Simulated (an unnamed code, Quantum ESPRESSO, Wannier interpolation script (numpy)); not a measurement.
# 1T CoS2 monolayer: intrinsic spin Hall effect, part 2 of 2

Wanted: a Wannier model of 1T CoS2 monolayer with spin–orbit coupling and its spin Hall conductivity.

unnamed code; PBE with U = 3.5 eV on Co, plane waves, spinors with spin–orbit coupling; Wannier interpolation.

So far. Step 5 (Topological invariants): With an odd number of electrons, Kramers partners tie the last filled band to the next, so the system conducts and no index is defined. Step 6 (Overlaps and projections): The run wrote the overlaps, projections and energies for the next step.

## 7. Interpolation on dense meshes

Level of this step: Wannier interpolation of PBE+U plane-wave DFT on spinors with spin-orbit coupling, norm-conserving fully relativistic potentials; rigid bands, intrinsic parts; majority spin along the axis (Wannier interpolation script (numpy)).

Now the model is summed over the zone. Several meshes show the convergence; the finer ones use the symmetry of the state to skip equivalent points.

A script picks the subspace from the projections, lowers the spread by a short descent, and takes spin and orbital operators from the orthonormalised projections. Pairs of states closer than 0.02 eV are damped in the spin and orbital sums (the key broadening serves the optics alone). Meshes are rounded to multiples of the Wannier mesh, and the results are averaged over the point group, which imposes its zeros and equalities. The tops of the windows are set anew from the energies on the Wannier mesh. The cell holds 15.7 Å along the normal, vacuum included. Logs give S/cm of that cell; tables and results give the sheet's conductance, and components with a current or field along the normal have no meaning. The axis is that of the majority spin, which the programs print as a positive magnetization.

The input, berry.in:

```
seed = w
model = projections
fermi_energy = -0.99048
temperature = 100
threads = 4
electrons = 21
meshes = 60 60 1  125 125 1  190 190 1
reduce_mesh = true
outer_window = -15.46 11.41
frozen_window = -15.46 2.01
subspace_iterations = 15
spread_steps = 150
start = atomic
broadening = 0.1
bands_file = bands.tsv
path = 0 0 0  0.5 0 0  0.33333333 0.33333333 0  0 0 0
check_window = 1.5
```

Command:

```sh
python berry.py berry.in
```

Numbers of over 12 decimals in the logs are rounded to 6 here.

The log of the run:

```text
Wannier interpolation of Berry-phase quantities

 bands 56, functions 28, k-points 25 (5 5 1), neighbours 8
 states in the outer window: 44 to 46; frozen: 22 to 26
 subspace: Omega_I = 27.6431 A^2 after 15 iterations; least singular value of the projections 2.06e-01; spread descent 150 steps; share on the trial orbitals 0.9759
 total spread 33.6860 A^2
   n      centre (A)                     spread (A^2)
   1   -0.0018   -0.0003    7.8350     4.4543
   2    0.0000    0.0000    7.8349     4.4563
   3    0.0006   -0.0001    7.8353     0.5824
   4    0.0000    0.0000    7.8351     0.5821
   5   -0.0002    0.0000    7.8349     0.5919
   6    0.0000    0.0000    7.8350     0.5925
[...]
sums are averaged over 24 operations of the point group (12 with time reversal)
 Fermi level of the model for 21 electrons at 100 K: -0.9677 eV (+23 meV from the typed one)

 bands on the path within 1.5 eV of the Fermi level: miss against the run's own, r.m.s. 13.5 meV, largest 52 meV (606 levels)
 model ready after 4 s

 anomalous Hall conductivity at the Fermi level (S/cm)
   mesh            T = 0: yz          zx          xy    |  T: yz          zx          xy       seconds   points summed
   60   60    1          0.0         0.0         0.0  |         0.0         0.0         0.0       1.4      3600
  125  125    1          0.0         0.0         0.0  |         0.0         0.0         0.0       0.7      1625
  190  190    1          0.0         0.0         0.0  |         0.0         0.0         0.0       1.3      3500
 mesh 60 60 1: spin Hall z:xy x:yz y:zx     -11.4       3.1       3.0; orbital     348.0     -35.6     326.0; Nernst   0.000   0.000   0.000
 mesh 125 125 1: spin Hall z:xy x:yz y:zx     -12.6       3.5       3.1; orbital     345.7     -34.4     326.4; Nernst   0.000   0.000   0.000
 mesh 190 190 1: spin Hall z:xy x:yz y:zx     -12.6       3.5       3.1; orbital     345.7     -34.5     326.5; Nernst   0.000   0.000   0.000
 largest part removed by the averaging on the shifted mesh 60 60 1 (noise of model and mesh): ahc 1, shc 4, ohc 12

 at the Fermi level, T = 100 K: states below 21.000, density of states 1.874 /eV a cell
[...]
plasma energies xx yy zz (eV):    2.121    2.121    0.000
[...]
spin Hall conductivity ((hbar/e) S/cm); rows current, columns field
   x         6.1        0.0        0.0
             0.0       -6.1        3.5
             0.0       -3.1        0.0
   y         0.0       -6.1       -3.5
            -6.1        0.0        0.0
             3.1        0.0        0.0
   z         0.0      -12.6        0.0
            12.6        0.0        0.0
             0.0        0.0        0.0
 orbital (atom-centred) Hall conductivity ((hbar/e) S/cm); rows current, columns field
   x       114.6        0.0        0.0
             0.0     -114.6      -34.5
             0.0     -326.5        0.0
   y         0.0     -114.6       34.5
          -114.6        0.0        0.0
           326.5        0.0        0.0
   z         0.0      345.7        0.0
          -345.7        0.0        0.0
             0.0        0.0        0.0
[...]
done after 7 s
```

The job ended after 7.5 s (4 threads of Arm Neoverse V1, shared host; peak memory 0.13 GiB; 18 s of CPU time).

Counting electrons on the dense mesh moves the Fermi energy by +23 meV from the typed one; the mesh and smearing of the self-consistent run and the miss of the model all enter. All sums of the script use the moved value.

The model follows the run's bands within 1.5 eV of the Fermi energy to 14 meV r.m.s. and 52 meV at worst, inside the 50 and 400 meV that were set as limits.

Wannier model against the run's bands. Electronic bands along the path, in eV, zero at the Fermi level of the self-consistent run; # counts the bands kept:

| point | #15 | #16 | #17 | #18 | #19 | #20 | #21 | #22 |
| --- | --- | --- | --- | --- | --- | --- | --- | --- |
| Γ | 1.00 | 1.00 | 1.09 | 1.09 | 3.24 | 3.24 | 3.25 | 3.25 |
| M | -1.10 | -1.10 | -0.89 | -0.88 | 2.64 | 2.69 | 2.79 | 2.79 |
| K | -0.65 | -0.65 | -0.58 | -0.58 | 2.11 | 2.11 | 2.11 | 2.12 |
| Γ | 1.00 | 1.00 | 1.09 | 1.09 | 3.24 | 3.24 | 3.25 | 3.25 |

The same for DFT:

| point | #15 | #16 | #17 | #18 | #19 | #20 | #21 | #22 |
| --- | --- | --- | --- | --- | --- | --- | --- | --- |
| Γ | 1.00 | 1.00 | 1.09 | 1.09 | 3.24 | 3.24 | 3.25 | 3.25 |
| M | -1.07 | -1.07 | -0.88 | -0.88 | 2.76 | 2.76 | 2.83 | 2.83 |
| K | -0.66 | -0.66 | -0.59 | -0.59 | 2.04 | 2.04 | 2.05 | 2.05 |
| Γ | 1.00 | 1.00 | 1.09 | 1.09 | 3.24 | 3.24 | 3.25 | 3.25 |

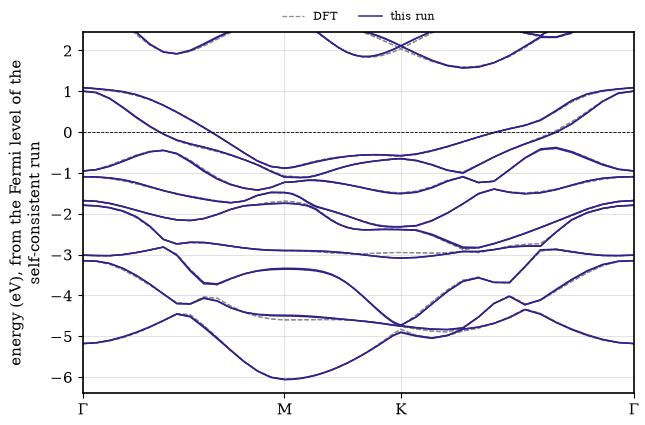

Electronic bands along the path; dashed: DFT.

On the meshes from coarse to fine the spin Hall component z:xy at 100 K reads -0.046, -0.051 and -0.051 (hbar/e) e²/h. The value is small.

T = 100 K, mesh [190, 190, 1]. Table of spin Hall conductivity, z:xy by shift of the Fermi energy, zero at the neutral filling:

| shift of the Fermi energy (eV) | spin Hall conductivity, z:xy ((hbar/e) e²/h) |
| --- | --- |
| -1.50 | -0.25 |
| -1.25 | -0.517 |
| -1.00 | -0.38 |
| -0.75 | -0.572 |
| -0.50 | -0.239 |
| -0.25 | -0.125 |
| 0.00 | -0.0510 |
| 0.25 | -0.021 |
| 0.50 | 0.056 |
| 0.75 | 0.193 |
| 1.00 | 0.649 |
| 1.25 | -0.013 |
| 1.50 | -0.013 |

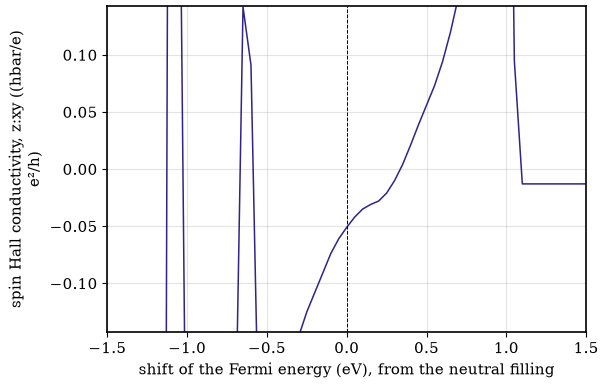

Spin Hall conductivity, z:xy against shift of the Fermi energy.

## 8. A changed input

This run tests a mistake that is easy to make.

The input, berry.in:

```
seed = w
model = projections
fermi_energy = -0.99048
temperature = 100
threads = 4
electrons = 21
meshes = 60 60 1  125 125 1
reduce_mesh = true
subspace_iterations = 15
spread_steps = 150
start = atomic
broadening = 0.1
outer_window = -15.46 0.01
frozen_window = -15.46 -0.99
bands_file = bands.tsv
path = 0 0 0  0.5 0 0  0.33333333 0.33333333 0  0 0 0
check_window = 1.5
```

Command:

```sh
python berry.py berry.in
```

The log of the run:

```text
Wannier interpolation of Berry-phase quantities

 bands 56, functions 28, k-points 25 (5 5 1), neighbours 8
 states in the outer window: 18 to 22; frozen: 18 to 22
 Error: fewer states in the outer window than functions at some k-point
```

The job ended after 0.51 s (4 threads; peak memory 0.12 GiB).

The run ended with an error.

The program's message: “Error: fewer states in the outer window than functions at some k-point”

The change that led to it: outer_window = "-15.46 0.01" and frozen_window = "-15.46 -0.99".

The subspace is picked from the outer window, which must hold at least as many states as functions at every k-point. Its top has to go up.

## 9. A changed input

This run tests a mistake that is easy to make.

The input, input.yaml:

```yaml
crystal:
  lattice:
    - [3.1635873718, 0.0, 0.0]
    - [-1.5817936859, 2.7397470311, 0.0]
    - [0.0, 0.0, 15.67]
  atoms:
    - { symbol: Co, position: [0.0, 0.0, 0.5], spin: 3.0, spin_axis: [0.0, 0.0, 1.0] }
    - { symbol: S, position: [0.3333333333, 0.6666666667, 0.5839653775] }
    - { symbol: S, position: [0.6666666667, 0.3333333333, 0.4160346225] }
kpoints:
  mp_grid: { grid: [8, 8, 1] }
scf:
  occupations: { method: fermi_dirac, width: 0.05 }
  n_extra_bands: 9
  max_iter: 120
  lower_state_search: "off"
hamiltonian:
  xc: pbe
  pseudopotentials: { kind: nc_fr }
  hubbard: { sites: [{ species: Co, l: d, u_eff: 3.5 }] }
magnetization:
  noncollinear: true
  spin_orbit: true
basis:
  ecutwfc: 1040.0
checkpoint:
  read: ck
  post_process_only: true
output:
  wannier:
    kmesh: [2, 2, 1]
    projections:
      - { species: Co, l: s, shell: 4 }
      - { species: Co, l: d, shell: 3 }
      - { species: S, l: s, shell: 3 }
      - { species: S, l: p, shell: 3 }
    seedname: w
    disentanglement:
      window: [-15.46, 11.75]
      frozen_window: [-15.46, 2.01]
      conv_tol: 1.0e-07
      mix: 1.0
    minimise: true
    stability_check: false
    conv_tol: 1.0e-05
    max_iter: 1500
    write_tb: true
```

Command:

```sh
dft run input.yaml --threads 4 --pin off --max-ram 10240MiB --backend cpu --events-out ev --progress --plain --runs-dir out
```

The log of the run:

```text
[...]
Crystal: 3 atoms, lattice volume = 135.819 Å³
Basis set: ecut = 1040 eV, 10325 PW (Γ)
Bands: 38, of which v1, the nominal top of the filled ones, is band 29 counted from 1 (28 counted from 0)
Symmetry: 6 space group operations + 6 with time reversal
[...]
k-points: 10 of 64 (time reversal used)
Projection manifold: j_resolved (fully-relativistic pseudo-atomic orbitals)
[...]
SCF 1: post-processed at a frozen density
[...]
post-processed at a frozen density (a non-self-consistent diagonalisation pass)
[...]
Magnetization: |M| = 0.0000 μB,  M = (-0.0000, +0.0000, -0.0000) μB
Absolute magnetization: 0.0000 μB (∫|m|)
  site 0: m = (-0.0000, +0.0000, -0.0000) μB, |m| = 0.0000 μB  (R = 0.93 Å)
  site 1: m = (-0.0000, -0.0000, -0.0000) μB, |m| = 0.0000 μB  (R = 0.93 Å)
  site 2: m = (+0.0000, +0.0000, -0.0000) μB, |m| = 0.0000 μB  (R = 0.93 Å)
Free energy (F): -4762.576492 eV
[...]
Internal energy: -4762.558518 eV  (E = F + TS)
E sigma→0 (E₀):  -4762.567505 eV
Entropy (-TS):   -0.017974 eV (-5.991 meV/atom)
Fermi energy:    -0.990481 eV
[...]
--- Hubbard shell moments (per corrected site; Tr N, ν in electrons; μ in μ_B) ---
[...]
--- Band table (eV; the first three rows and the last of 10) ---
  k-point 0: bands = [... 25 lower, -1.9426, 0.0131, 0.0131, 0.0992, 0.0992, 2.2524, 2.2524, 2.2606, ... 5 higher]
  k-point 1: bands = [... 25 lower, -1.5796, -0.5689, -0.5689, -0.0734, -0.0734, 1.4719, 1.4719, 2.0795, ... 5 higher]
  k-point 2: bands = [... 25 lower, -1.5840, -1.2565, -1.2565, -0.5826, -0.5826, 0.9462, 0.9462, 1.8891, ... 5 higher]
  k-point 9: bands = [... 25 lower, -2.3901, -1.7106, -1.7106, -1.5530, -1.5530, 0.8470, 0.8470, 1.3738, ... 5 higher]
Wannier search: line search 1 of at most 1500: gauge-dependent spread (as the search counts it) 9.5490889 Å², largest recent change 1.8e0 Å² against conv_tol 1.0e-5 Å², 0 stops escaped
[...]
WARN: <dir> 180 periodic images of 164 elements of H(R) lie 4.88e-4 to 1.95e-3 Å beyond their element's nearest image, near the 9.77e-4 Å window within which an element is shared among its images; whether they share it moves the interpolated H(k) by 4.5e-1 eV (Frobenius norm, root mean square over the Brillouin zone); at the model's own mesh points H(k) does not change
```

The job ended after 30 s (4 threads; peak memory 1.4 GiB; 1.9 min of CPU time).

The run finished. A setting was moved off its sound value on purpose, so it serves as a test and not as the result.

The fault put into the input: a mesh of two points an axis.

Two points an axis resolve hoppings to the nearest cells alone, so the interpolation fails between the points. The mesh has to be finer.

## 10. Results

- state: non-magnetic
- spin Hall conductivity z:xy (spin:current,field) at 100 K: -0.051 (hbar/e) e²/h
- Wannier functions: 28, miss along the path 14 meV r.m.s. near the Fermi energy

In words: The spin Hall conductivity z:xy is -0.051 (hbar/e) e²/h. Within ±1.0 eV this spin Hall component is largest in size, about -0.97, with the Fermi energy shifted by -0.90 eV, and it changes sign in that range; away from zero shift the mesh wasn't checked. Only the intrinsic part is computed; wherever there are carriers, scattering adds side-jump and skew parts of either sign. The typed moments were lost or fell under 0.15 μB, so the values are those of a state taken as non-magnetic.

[Logs and program files are shortened in this print: banners, set-up blocks, solver, clock and traceback lines can be left out without a mark of their own.]

[Logs are printed without paths, hosts, clocks, repeated set-up lines and the standing remarks that a program may print on its own settings, such as how far it seeks lower states.]

[Hosts, paths, dates, database ids (printed as entryN), source tags and the programs' standing remarks are cut or masked in the printed files.]

[Where a cell is said to come from a database of computed structures, the database is the Materials Project.]

[Lattice constants of own cells that a recipe calls measured were typed without a cited source.]

[This study's Quantum ESPRESSO runs used version 7.5.]
